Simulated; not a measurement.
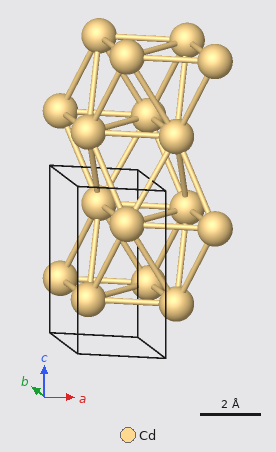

This is the input geometry for a relaxation of a crystal of Cd (a generated structure, set up in P6_3/mmc). The picture is a ball-and-stick view of the cell of the calculation, repeated 2 × 2 × 2 with one cell outlined, seen slightly off an axis.

Computed with DFT PBE, scalar-relativistic, plane waves, PAW.

The input:
```yaml
crystal:
  lattice:
    - [1.5093723516, -2.6142858711, 0.0]
    - [1.5093723516, 2.6142858711, 0.0]
    - [0.0, 0.0, 5.7991457705]
  atoms:
    - { symbol: Cd, position: [0.3333298178, 0.6666701822, 0.25] }
    - { symbol: Cd, position: [0.6666701822, 0.3333298178, 0.75] }
basis:
  ecutwfc: 420
kpoints:
  mp_grid: { grid: [24, 24, 10] }
hamiltonian:
  xc: pbe
scf:
  occupations: { method: fermi_dirac, width: 0.15 }
output:
  forces: true
  stress: true
  eigenvalues: true
relax:
  adjacent_minimum: "off"
  f_tol: 0.001
  max_steps: 60
  cell: { stress_tol: 0.01 }
```

Command:
```bash
dft run input.yaml --threads 1 --pin off --max-ram 2560MiB --backend cpu --events-out ev --progress --plain --runs-dir out
```

**Predict the outcome.**

The energy falls by 0.2 meV per atom in 4 accepted moves (5 points after the start). Pressure: 0.21 GPa at the start and 0.00 GPa at the end. At 1 point the geometry stayed and the basis and grid were re-selected for the new cell (energy shift of less than 0.05 meV per atom at most each time). No atom moves by more than 0.005 Å relative to the cell. The volume changes by +0.3 %, with a = b 3.019 → 3.030 Å (+0.4 %), c 5.799 → 5.771 Å (−0.5 %). Some distances before and after: Cd1–Cd1 3.019 → 3.030 Å, Cd1–Cd2 3.383 → 3.374 Å. The space group stays P6_3/mmc (No. 194).

History of the run:

| step | E − E(0), meV/atom | pressure, GPa | volume, Å³/atom | note |
| --- | --- | --- | --- | --- |
| 0 | 0.00 | 0.21 | 22.883 |  |
| 1 | -0.07 | -0.01 | 22.983 |  |
| 2 | -0.10 | -0.03 | 22.981 |  |
| 3 | -0.13 | -0.01 | 22.950 |  |
| 4 | -0.13 | 0.00 | 22.943 |  |
| 5 | -0.15 | 0.00 | 22.943 | same geometry, new basis |

The structure at the end:

```
Cd
1.0
     1.51503   -2.62411    0.00000
     1.51503    2.62411    0.00000
     0.00000    0.00000    5.77094
Cd
2
Cartesian
  1.5150 0.8747 1.4427
  1.5150 -0.8747 4.3282
```

The PBE cell relaxation behind this (2 atoms in its input) took 4 min of wall time on one thread of Arm Neoverse V1, with a peak memory of 0.98 GiB. The host was shared with other jobs. The program was a development build.
